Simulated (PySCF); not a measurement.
# CH6N2Si: core binding energies at several levels of theory

Aim: compute the core binding energies of CH6N2Si (`C=N[SiH2]N`) at several levels, and see how far they spread and what each costs.

The runs use PySCF 2.14.0, with density-fitted response routines of our own; the level of theory stands in each step. All values are computed, except where a source is named. Atoms are numbered from 0 throughout.

## (1) Starting geometry

10 atoms, charge 0, multiplicity 1; geometry from: GFN2-xTB. The atoms were then displaced at random by about 0.01 Å, so the start is not that level's minimum.

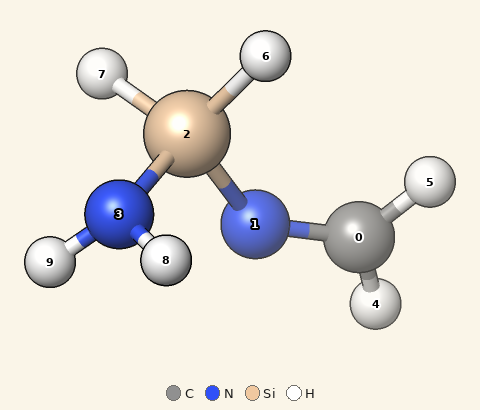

The starting geometry (carbon grey, nitrogen blue, silicon light orange, hydrogen white), atoms numbered; sticks join atoms by distance.

## (2) Geometry optimisation at PBE0-D3(BJ)/def2-SVP

What the job is given:

```
{"job": {"xc": "PBE0", "basis": "def2-SVP", "d3": "d3bj", "grid": 1, "shake": 0.01, "kind": "geom"}, "charge": 0, "multiplicity": 1}
C      1.968440    -0.514740    -0.237800
N      0.823540    -0.061900    -0.579510
Si    -0.507590     0.696150     0.250980
N     -1.906720    -0.192490    -0.004810
H      2.588290    -0.958710    -0.999590
H      2.358960    -0.433620     0.768800
H     -0.352010     0.791560     1.716500
H     -0.605030     1.985660    -0.426730
H     -2.012700    -1.110050     0.422050
H     -2.304750    -0.222790    -0.930940
```

Command:

```bash
$ OMP_NUM_THREADS=1 python probes_run.py task.json out
```

This one command runs all jobs of the session in turn.

Standard output:

```text
step   0  E = -440.21631562  max force = 0.044636
step   1  E = -440.22179631  max force = 0.004447
step   2  E = -440.22172904  max force = 0.011031
step   3  E = -440.22219940  max force = 0.003665
step   4  E = -440.22229665  max force = 0.001724
step   5  E = -440.22236483  max force = 0.001641
step   6  E = -440.22237632  max force = 0.000764
step   7  E = -440.22238030  max force = 0.000229
optimisation converged
```

Wall time 15 s (1 thread of Arm Neoverse V2, shared host); peak memory 0.38 GiB.

The steps of the relaxation: (the energy doesn't fall at every step)

```tsv
step	energy from step 0 (eV)	largest force component (eV/Å)
0	0.0000	2.2953
1	-0.1491	0.2287
2	-0.1473	0.5672
3	-0.1601	0.1885
4	-0.1628	0.0887
5	-0.1646	0.0844
6	-0.1649	0.0393
7	-0.1650	0.0118
```

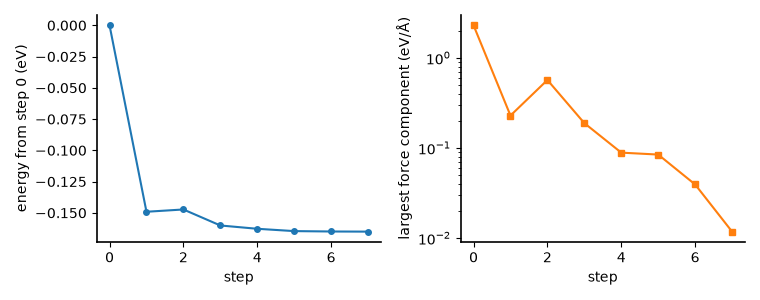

Energy and largest force along the relaxation.

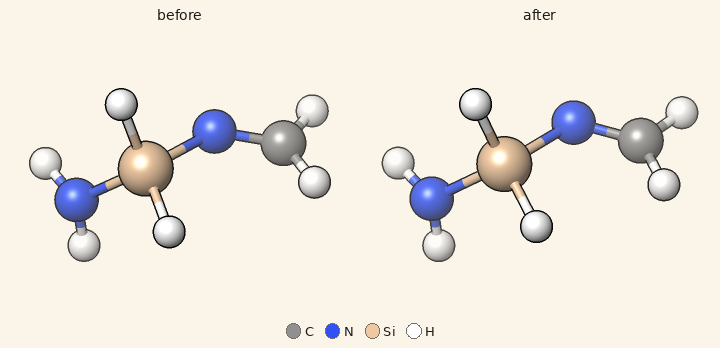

The geometry before (left) and after (right).

Close pairs (by a distance rule), those that changed most:

```tsv
bond	before (Å)	after (Å)	change (Å)
Si2–N3	1.677	1.722	+0.044
C0–H5	1.083	1.114	+0.031
C0–H4	1.078	1.107	+0.030
Si2–H7	1.460	1.490	+0.030
Si2–H6	1.477	1.501	+0.024
N1–Si2	1.742	1.765	+0.023
C0–N1	1.278	1.261	-0.017
N3–H9	1.008	1.014	+0.006
```

The end geometry stands in the next job.

```tsv
at the end point	value
point group (found at 0.08 Å tolerance)	C1
rotational constants (GHz, main isotopes)	17.125, 3.307, 3.087
dipole moment (D)	1.35
```

## (3) X-ray photoelectron lines: SCAN, X2C

What the job is given:

```
{"job": {"kind": "xps"}, "charge": 0, "multiplicity": 1}
C      1.968163    -0.408510    -0.191148
N      0.874530    -0.079004    -0.725660
Si    -0.487057     0.619848     0.153661
N     -1.959633    -0.250318    -0.041421
H      2.787357    -0.845148    -0.795049
H      2.199010    -0.296415     0.893117
H     -0.175303     0.663571     1.621485
H     -0.674657     1.984597    -0.412862
H     -2.076072    -1.141555     0.428076
H     -2.404621    -0.268091    -0.952710
```

Level: delta-SCF UKS SCAN, pcX-2 on the ionised atom, pcseg-1 elsewhere, spin-free X2C.

Standard output:

```text
ground state, core basis on atom 0 (C), 121 functions
  cycle   1  E = -441.16973182  |g| = 5.85e-01
  cycle   2  E = -440.97437920  |g| = 1.05e+00
  cycle   3  E = -441.23729465  |g| = 1.96e-01
  cycle   4  E = -441.24581461  |g| = 5.94e-02
  cycle   5  E = -441.24661144  |g| = 1.84e-02
  cycle   6  E = -441.24668606  |g| = 6.23e-03
  cycle   7  E = -441.24669640  |g| = 1.23e-03
  cycle   8  E = -441.24669534  |g| = 3.42e-04
  E(ground) = -441.28705259 Eh
hole in C 1s of atom 0
  cycle   1  E = -429.94601137  |g| = 1.50e+00
  cycle   2  E = -427.74744244  |g| = 2.23e+00
  cycle   3  E = -430.02550342  |g| = 9.81e-01
  cycle   4  E = -430.43548923  |g| = 4.14e-01
  cycle   5  E = -430.47791616  |g| = 2.98e-01
  cycle   6  E = -430.51300343  |g| = 8.86e-02
  cycle   7  E = -430.51791177  |g| = 1.14e-02
  cycle   8  E = -430.51810919  |g| = 7.15e-03
  cycle   9  E = -430.51820146  |g| = 5.68e-03
  cycle  10  E = -430.51827314  |g| = 4.89e-03
  cycle  11  E = -430.51831367  |g| = 2.19e-03
  cycle  12  E = -430.51832221  |g| = 7.47e-04
  cycle  13  E = -430.51832272  |g| = 2.50e-04
  E(ion) = -430.55678042 Eh   <S^2> = 0.8430   hole on atom = 1.000   binding energy = 291.986 eV
ground state, core basis on atom 1 (N), 121 functions
  cycle   1  E = -441.25987840  |g| = 7.58e-02
  cycle   2  E = -441.25939017  |g| = 5.32e-02
  cycle   3  E = -441.25909404  |g| = 6.39e-02
  cycle   4  E = -441.26002598  |g| = 6.12e-03
  cycle   5  E = -441.26003628  |g| = 1.32e-03
  cycle   6  E = -441.26003639  |g| = 2.89e-04
  E(ground) = -441.29884263 Eh
hole in N 1s of atom 1
  cycle   1  E = -425.68887858  |g| = 1.86e+00
  cycle   2  E = -423.33589417  |g| = 2.44e+00
  cycle   3  E = -425.80455826  |g| = 1.08e+00
  cycle   4  E = -426.35853965  |g| = 3.36e-01
  cycle   5  E = -426.39503419  |g| = 1.44e-01
  cycle   6  E = -426.40220978  |g| = 5.07e-02
  cycle   7  E = -426.40406709  |g| = 1.02e-02
  cycle   8  E = -426.40413628  |g| = 5.72e-03
  cycle   9  E = -426.40416063  |g| = 2.69e-03
  cycle  10  E = -426.40416784  |g| = 1.22e-03
  cycle  11  E = -426.40417033  |g| = 2.75e-04
  E(ion) = -426.44151687 Eh   <S^2> = 0.7861   hole on atom = 1.000   binding energy = 404.288 eV
ground state, core basis on atom 2 (Si), 132 functions
  cycle   1  E = -441.34706087  |g| = 2.89e-01
  cycle   2  E = -441.34697517  |g| = 5.39e-02
  cycle   3  E = -441.34613135  |g| = 7.32e-02
  cycle   4  E = -441.34723485  |g| = 2.75e-02
  cycle   5  E = -441.34740150  |g| = 3.09e-03
  cycle   6  E = -441.34740279  |g| = 6.59e-04
  cycle   7  E = -441.34740301  |g| = 1.27e-04
  E(ground) = -441.34569790 Eh
hole in Si 1s of atom 2
  cycle   1  E = -372.41459945  |g| = 4.35e+00
  cycle   2  E = -372.45794460  |g| = 2.17e+00
  cycle   3  E = -373.02351863  |g| = 8.74e-01
  cycle   4  E = -373.39169534  |g| = 3.76e-01
  cycle   5  E = -373.44104702  |g| = 2.24e-01
  cycle   6  E = -373.46338431  |g| = 5.97e-02
  cycle   7  E = -373.46492887  |g| = 1.91e-02
  cycle   8  E = -373.46509562  |g| = 7.38e-03
  cycle   9  E = -373.46511750  |g| = 3.36e-03
  cycle  10  E = -373.46512352  |g| = 3.84e-04
  E(ion) = -373.47116931 Eh   <S^2> = 0.7522   hole on atom = 1.000   binding energy = 1846.960 eV
hole in Si 2p of atom 2
  cycle   1  E = -437.07608178  |g| = 1.24e+00
  cycle   2  E = -436.89047457  |g| = 1.16e+00
  cycle   3  E = -437.32337993  |g| = 3.57e-01
  cycle   4  E = -437.38652663  |g| = 1.35e-01
  cycle   5  E = -437.39173247  |g| = 8.62e-02
  cycle   6  E = -437.39499089  |g| = 2.46e-02
  cycle   7  E = -437.39529684  |g| = 4.73e-03
  cycle   8  E = -437.39530214  |g| = 3.39e-03
  cycle   9  E = -437.39530704  |g| = 3.60e-04
  E(ion) = -437.40421351 Eh   <S^2> = 0.7520   hole on atom = 1.003   binding energy = 107.253 eV
  2p3/2 = 107.035 eV   2p1/2 = 107.659 eV
ground state, core basis on atom 3 (N), 121 functions
  cycle   1  E = -441.25923430  |g| = 7.74e-02
  cycle   2  E = -441.25916575  |g| = 3.45e-02
  cycle   3  E = -441.25918638  |g| = 3.44e-02
  cycle   4  E = -441.25942710  |g| = 6.13e-03
  cycle   5  E = -441.25943777  |g| = 2.14e-03
  cycle   6  E = -441.25943876  |g| = 4.69e-04
  E(ground) = -441.29785055 Eh
hole in N 1s of atom 3
  cycle   1  E = -425.68845855  |g| = 1.86e+00
  cycle   2  E = -423.67490088  |g| = 2.37e+00
  cycle   3  E = -426.05051008  |g| = 8.23e-01
  cycle   4  E = -426.26248326  |g| = 4.95e-01
  cycle   5  E = -426.34942203  |g| = 2.67e-01
  cycle   6  E = -426.38407490  |g| = 6.11e-02
  cycle   7  E = -426.38608132  |g| = 1.28e-02
  cycle   8  E = -426.38617235  |g| = 3.43e-03
  cycle   9  E = -426.38617909  |g| = 1.41e-03
  cycle  10  E = -426.38617943  |g| = 2.92e-04
  E(ion) = -426.42333263 Eh   <S^2> = 0.7641   hole on atom = 1.000   binding energy = 404.756 eV
```

Run time: 14 s. Hardware: 1 thread of Arm Neoverse V2, shared host; peak memory 0.44 GiB.

The holes in one table. −ε is the ground-state orbital energy:

```tsv
hole	stands for	environment	ΔSCF (eV; 2p as the shell's mean)	−ε (eV)	⟨S²⟩
C1s on C0	C0	C=N carbon	291.99	275.1	0.843
N1s on N1	N1	imine nitrogen	404.29	385.5	0.786
Si1s on Si2	Si2	silicon bonded to 2 N, 2 H	1846.96	1793.6	0.752
Si2p on Si2	Si2	silicon bonded to 2 N, 2 H	107.24	96.3	0.752
N1s on N3	N3	nitrogen bonded to Si, 2 H	404.76	385.6	0.764
```

With the spin-orbit splitting: Si2 2p3/2 107.03, 2p1/2 107.66 eV. The table gives each 2p level as the mean over the whole 2p shell (two parts 2p3/2, one part 2p1/2), which differs a little from the single hole in the log.

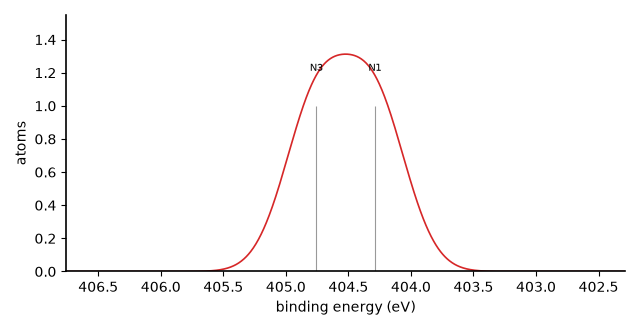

The N1s photoelectron lines, weighted by the number of atoms. Lines are broadened to a width of 0.60 eV (Gaussian).

## (4) Core-electron binding energies: B3LYP, X2C

The job, as its differences from that of step 3:

```diff
@@ -1,2 +1,2 @@
-{"job": {"kind": "xps"}, "charge": 0, "multiplicity": 1}
+{"job": {"kind": "xps", "xc": "B3LYP"}, "charge": 0, "multiplicity": 1}
 C      1.968163    -0.408510    -0.191148
```

Level: delta-SCF UKS B3LYP, pcX-2 on the ionised atom, pcseg-1 elsewhere, spin-free X2C.

Standard output:

```text
ground state, core basis on atom 0 (C), 121 functions
  cycle   1  E = -441.29487005  |g| = 5.18e-01
  cycle   2  E = -441.17834930  |g| = 8.79e-01
  cycle   3  E = -441.35197893  |g| = 1.23e-01
  cycle   4  E = -441.35494881  |g| = 4.88e-02
  cycle   5  E = -441.35545450  |g| = 1.09e-02
  cycle   6  E = -441.35548151  |g| = 3.05e-03
  cycle   7  E = -441.35548286  |g| = 3.66e-04
  E(ground) = -441.35560997 Eh
hole in C 1s of atom 0
  cycle   1  E = -430.05863248  |g| = 1.50e+00
  cycle   2  E = -427.99979112  |g| = 2.19e+00
  cycle   3  E = -430.18441500  |g| = 9.38e-01
  cycle   4  E = -430.55747644  |g| = 3.53e-01
  cycle   5  E = -430.59539368  |g| = 2.30e-01
  cycle   6  E = -430.61633392  |g| = 6.00e-02
  cycle   7  E = -430.61805668  |g| = 1.96e-02
  cycle   8  E = -430.61830400  |g| = 4.63e-03
  cycle   9  E = -430.61833913  |g| = 2.41e-03
  cycle  10  E = -430.61835524  |g| = 1.31e-03
  cycle  11  E = -430.61836305  |g| = 4.68e-04
  E(ion) = -430.61840780 Eh   <S^2> = 0.7840   hole on atom = 1.000   binding energy = 292.174 eV
ground state, core basis on atom 1 (N), 121 functions
  cycle   1  E = -441.36688978  |g| = 5.60e-02
  cycle   2  E = -441.36644291  |g| = 5.23e-02
  cycle   3  E = -441.36676709  |g| = 3.50e-02
  cycle   4  E = -441.36702916  |g| = 1.73e-03
  cycle   5  E = -441.36703107  |g| = 3.41e-04
  E(ground) = -441.36715058 Eh
hole in N 1s of atom 1
  cycle   1  E = -425.80472082  |g| = 1.87e+00
  cycle   2  E = -423.58110356  |g| = 2.43e+00
  cycle   3  E = -425.99626394  |g| = 1.01e+00
  cycle   4  E = -426.47595007  |g| = 2.94e-01
  cycle   5  E = -426.50607957  |g| = 1.12e-01
  cycle   6  E = -426.51124586  |g| = 2.40e-02
  cycle   7  E = -426.51155367  |g| = 7.15e-03
  cycle   8  E = -426.51158350  |g| = 2.86e-03
  cycle   9  E = -426.51159283  |g| = 1.34e-03
  cycle  10  E = -426.51159650  |g| = 4.70e-04
  E(ion) = -426.51162573 Eh   <S^2> = 0.7683   hole on atom = 1.000   binding energy = 404.239 eV
ground state, core basis on atom 2 (Si), 132 functions
  cycle   1  E = -441.42798119  |g| = 1.68e-01
  cycle   2  E = -441.42804559  |g| = 5.05e-02
  cycle   3  E = -441.42802637  |g| = 4.19e-02
  cycle   4  E = -441.42830602  |g| = 1.82e-02
  cycle   5  E = -441.42837708  |g| = 2.20e-03
  cycle   6  E = -441.42837818  |g| = 2.90e-04
  E(ground) = -441.42846767 Eh
hole in Si 1s of atom 2
  cycle   1  E = -372.53238356  |g| = 4.39e+00
  cycle   2  E = -372.79012382  |g| = 2.05e+00
  cycle   3  E = -373.33847796  |g| = 7.10e-01
  cycle   4  E = -373.55683577  |g| = 2.97e-01
  cycle   5  E = -373.59359694  |g| = 1.28e-01
  cycle   6  E = -373.60034556  |g| = 3.38e-02
  cycle   7  E = -373.60085041  |g| = 9.11e-03
  cycle   8  E = -373.60088590  |g| = 3.38e-03
  cycle   9  E = -373.60089104  |g| = 4.27e-04
  E(ion) = -373.60097969 Eh   <S^2> = 0.7517   hole on atom = 1.000   binding energy = 1845.680 eV
hole in Si 2p of atom 2
  cycle   1  E = -437.16370878  |g| = 1.23e+00
  cycle   2  E = -437.11309120  |g| = 1.05e+00
  cycle   3  E = -437.44951159  |g| = 2.63e-01
  cycle   4  E = -437.48181291  |g| = 9.73e-02
  cycle   5  E = -437.48494590  |g| = 5.14e-02
  cycle   6  E = -437.48603306  |g| = 1.42e-02
  cycle   7  E = -437.48613102  |g| = 2.26e-03
  cycle   8  E = -437.48613361  |g| = 9.33e-04
  cycle   9  E = -437.48613347  |g| = 1.73e-04
  E(ion) = -437.48623926 Eh   <S^2> = 0.7521   hole on atom = 1.002   binding energy = 107.273 eV
  2p3/2 = 107.055 eV   2p1/2 = 107.674 eV
ground state, core basis on atom 3 (N), 121 functions
  cycle   1  E = -441.36674939  |g| = 5.46e-02
  cycle   2  E = -441.36675555  |g| = 2.00e-02
  cycle   3  E = -441.36676668  |g| = 2.00e-02
  cycle   4  E = -441.36684888  |g| = 3.55e-03
  cycle   5  E = -441.36685100  |g| = 1.06e-03
  cycle   6  E = -441.36685120  |g| = 1.81e-04
  E(ground) = -441.36701153 Eh
hole in N 1s of atom 3
  cycle   1  E = -425.80611270  |g| = 1.87e+00
  cycle   2  E = -425.38244913  |g| = 1.94e+00
  cycle   3  E = -426.46650069  |g| = 2.85e-01
  cycle   4  E = -426.48951453  |g| = 1.02e-01
  cycle   5  E = -426.49392163  |g| = 4.07e-02
  cycle   6  E = -426.49452393  |g| = 1.64e-02
  cycle   7  E = -426.49465507  |g| = 2.32e-03
  cycle   8  E = -426.49465951  |g| = 5.91e-04
  cycle   9  E = -426.49465934  |g| = 1.87e-04
  E(ion) = -426.49481229 Eh   <S^2> = 0.7583   hole on atom = 1.000   binding energy = 404.693 eV
```

It took 16 s on 1 thread of Arm Neoverse V2, shared host; peak memory 0.51 GiB.

The holes in one table. −ε is the ground-state orbital energy:

```tsv
hole	stands for	environment	ΔSCF (eV; 2p as the shell's mean)	−ε (eV)	⟨S²⟩
C1s on C0	C0	C=N carbon	292.17	278.5	0.784
N1s on N1	N1	imine nitrogen	404.24	389.3	0.768
Si1s on Si2	Si2	silicon bonded to 2 N, 2 H	1845.68	1803.1	0.752
Si2p on Si2	Si2	silicon bonded to 2 N, 2 H	107.26	98.9	0.752
N1s on N3	N3	nitrogen bonded to Si, 2 H	404.69	389.3	0.758
```

With the spin-orbit splitting: Si2 2p3/2 107.05, 2p1/2 107.67 eV. The table gives each 2p level as the mean over the whole 2p shell (two parts 2p3/2, one part 2p1/2), which differs a little from the single hole in the log.

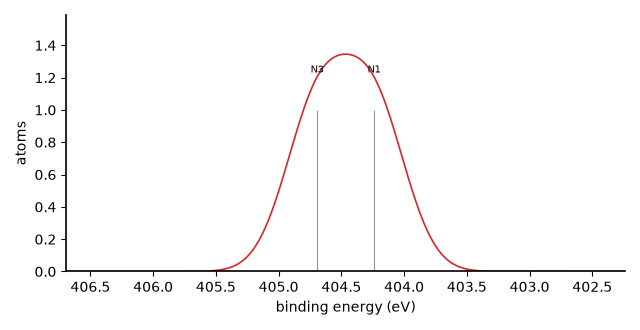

The N1s photoelectron lines, weighted by the number of atoms. Lines are broadened to a width of 0.60 eV (Gaussian).

## (5) Core-electron binding energies: PBE0, X2C

The job, as its differences from that of step 4:

```diff
@@ -1,2 +1,2 @@
-{"job": {"kind": "xps", "xc": "B3LYP"}, "charge": 0, "multiplicity": 1}
+{"job": {"kind": "xps", "xc": "PBE0"}, "charge": 0, "multiplicity": 1}
 C      1.968163    -0.408510    -0.191148
```

Level: delta-SCF UKS PBE0, pcX-2 on the ionised atom, pcseg-1 elsewhere, spin-free X2C.

Standard output:

```text
ground state, core basis on atom 0 (C), 121 functions
  cycle   1  E = -440.97455401  |g| = 4.56e-01
  cycle   2  E = -440.90347625  |g| = 7.23e-01
  cycle   3  E = -441.02010019  |g| = 9.83e-02
  cycle   4  E = -441.02193880  |g| = 4.12e-02
  cycle   5  E = -441.02230264  |g| = 7.79e-03
  cycle   6  E = -441.02231616  |g| = 2.37e-03
  cycle   7  E = -441.02231648  |g| = 3.50e-04
  E(ground) = -441.02248012 Eh
hole in C 1s of atom 0
  cycle   1  E = -429.74683203  |g| = 1.50e+00
  cycle   2  E = -427.85190525  |g| = 2.10e+00
  cycle   3  E = -429.89089324  |g| = 9.14e-01
  cycle   4  E = -430.25336453  |g| = 3.20e-01
  cycle   5  E = -430.28658966  |g| = 2.11e-01
  cycle   6  E = -430.30443047  |g| = 5.08e-02
  cycle   7  E = -430.30563092  |g| = 1.93e-02
  cycle   8  E = -430.30588348  |g| = 4.98e-03
  cycle   9  E = -430.30594348  |g| = 3.09e-03
  cycle  10  E = -430.30597904  |g| = 1.83e-03
  cycle  11  E = -430.30599495  |g| = 5.02e-04
  cycle  12  E = -430.30599525  |g| = 1.92e-04
  E(ion) = -430.30609484 Eh   <S^2> = 0.7992   hole on atom = 1.000   binding energy = 291.608 eV
ground state, core basis on atom 1 (N), 121 functions
  cycle   1  E = -441.03430188  |g| = 7.53e-02
  cycle   2  E = -441.03389154  |g| = 5.12e-02
  cycle   3  E = -441.03397264  |g| = 4.77e-02
  cycle   4  E = -441.03446400  |g| = 1.29e-03
  cycle   5  E = -441.03446376  |g| = 2.71e-04
  E(ground) = -441.03462152 Eh
hole in N 1s of atom 1
  cycle   1  E = -425.48715170  |g| = 1.87e+00
  cycle   2  E = -423.69998482  |g| = 2.34e+00
  cycle   3  E = -425.80408101  |g| = 8.84e-01
  cycle   4  E = -426.16575957  |g| = 2.76e-01
  cycle   5  E = -426.19260305  |g| = 8.98e-02
  cycle   6  E = -426.19589565  |g| = 1.57e-02
  cycle   7  E = -426.19606078  |g| = 6.06e-03
  cycle   8  E = -426.19609638  |g| = 3.25e-03
  cycle   9  E = -426.19611808  |g| = 1.79e-03
  cycle  10  E = -426.19612478  |g| = 5.73e-04
  cycle  11  E = -426.19612584  |g| = 1.04e-04
  E(ion) = -426.19619967 Eh   <S^2> = 0.7754   hole on atom = 1.000   binding energy = 403.774 eV
ground state, core basis on atom 2 (Si), 132 functions
  cycle   1  E = -441.09436965  |g| = 2.12e-01
  cycle   2  E = -441.09432097  |g| = 4.95e-02
  cycle   3  E = -441.09399348  |g| = 5.92e-02
  cycle   4  E = -441.09469557  |g| = 1.43e-02
  cycle   5  E = -441.09473998  |g| = 1.69e-03
  cycle   6  E = -441.09474056  |g| = 2.06e-04
  E(ground) = -441.09481474 Eh
hole in Si 1s of atom 2
  cycle   1  E = -372.23110549  |g| = 4.38e+00
  cycle   2  E = -372.61771734  |g| = 1.91e+00
  cycle   3  E = -373.09890125  |g| = 6.25e-01
  cycle   4  E = -373.26837799  |g| = 2.51e-01
  cycle   5  E = -373.29537075  |g| = 9.93e-02
  cycle   6  E = -373.29942567  |g| = 2.51e-02
  cycle   7  E = -373.29970434  |g| = 6.45e-03
  cycle   8  E = -373.29972335  |g| = 2.26e-03
  cycle   9  E = -373.29972493  |g| = 3.56e-04
  E(ion) = -373.29981607 Eh   <S^2> = 0.7518   hole on atom = 1.000   binding energy = 1844.796 eV
hole in Si 2p of atom 2
  cycle   1  E = -436.84422552  |g| = 1.23e+00
  cycle   2  E = -436.85240506  |g| = 9.62e-01
  cycle   3  E = -437.13640308  |g| = 2.37e-01
  cycle   4  E = -437.16284549  |g| = 8.28e-02
  cycle   5  E = -437.16514157  |g| = 4.27e-02
  cycle   6  E = -437.16590170  |g| = 1.10e-02
  cycle   7  E = -437.16596224  |g| = 1.71e-03
  cycle   8  E = -437.16596364  |g| = 9.00e-04
  cycle   9  E = -437.16596378  |g| = 1.89e-04
  E(ion) = -437.16606605 Eh   <S^2> = 0.7526   hole on atom = 1.002   binding energy = 106.907 eV
  2p3/2 = 106.688 eV   2p1/2 = 107.305 eV
ground state, core basis on atom 3 (N), 121 functions
  cycle   1  E = -441.03373622  |g| = 7.32e-02
  cycle   2  E = -441.03374804  |g| = 1.67e-02
  cycle   3  E = -441.03372437  |g| = 2.03e-02
  cycle   4  E = -441.03381021  |g| = 2.79e-03
  cycle   5  E = -441.03381188  |g| = 8.92e-04
  cycle   6  E = -441.03381176  |g| = 9.54e-05
  E(ground) = -441.03398286 Eh
hole in N 1s of atom 3
  cycle   1  E = -425.48892699  |g| = 1.86e+00
  cycle   2  E = -425.22355645  |g| = 1.81e+00
  cycle   3  E = -426.15800701  |g| = 2.53e-01
  cycle   4  E = -426.17789764  |g| = 5.67e-02
  cycle   5  E = -426.17934655  |g| = 2.04e-02
  cycle   6  E = -426.17955051  |g| = 5.45e-03
  cycle   7  E = -426.17956007  |g| = 3.46e-03
  cycle   8  E = -426.17956657  |g| = 6.34e-04
  cycle   9  E = -426.17956679  |g| = 1.40e-04
  E(ion) = -426.17972649 Eh   <S^2> = 0.7601   hole on atom = 1.000   binding energy = 404.205 eV
```

It took 15 s on 1 thread of Arm Neoverse V2, shared host; peak memory 0.49 GiB.

Binding energies by hole, beside the orbital energy of the ground state; the difference holds orbital relaxation and, for a density functional, its self-interaction error:

```tsv
hole	stands for	environment	ΔSCF (eV; 2p as the shell's mean)	−ε (eV)	⟨S²⟩
C1s on C0	C0	C=N carbon	291.61	279.9	0.799
N1s on N1	N1	imine nitrogen	403.77	391.2	0.775
Si1s on Si2	Si2	silicon bonded to 2 N, 2 H	1844.80	1806.8	0.752
Si2p on Si2	Si2	silicon bonded to 2 N, 2 H	106.89	99.7	0.753
N1s on N3	N3	nitrogen bonded to Si, 2 H	404.20	391.1	0.760
```

With the spin-orbit splitting: Si2 2p3/2 106.69, 2p1/2 107.30 eV. The table gives each 2p level as the mean over the whole 2p shell (two parts 2p3/2, one part 2p1/2), which differs a little from the single hole in the log.

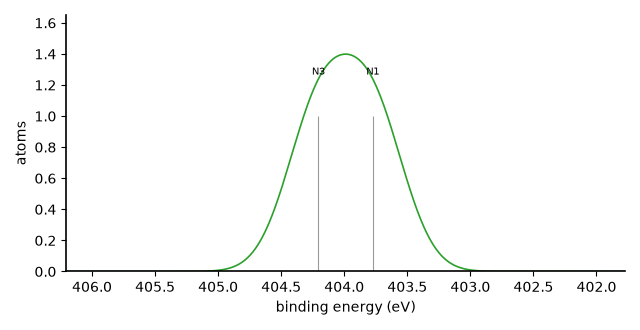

The N1s photoelectron lines, weighted by the number of atoms. Lines are broadened to a width of 0.60 eV (Gaussian).

(Part 1 of 3 ends here.)
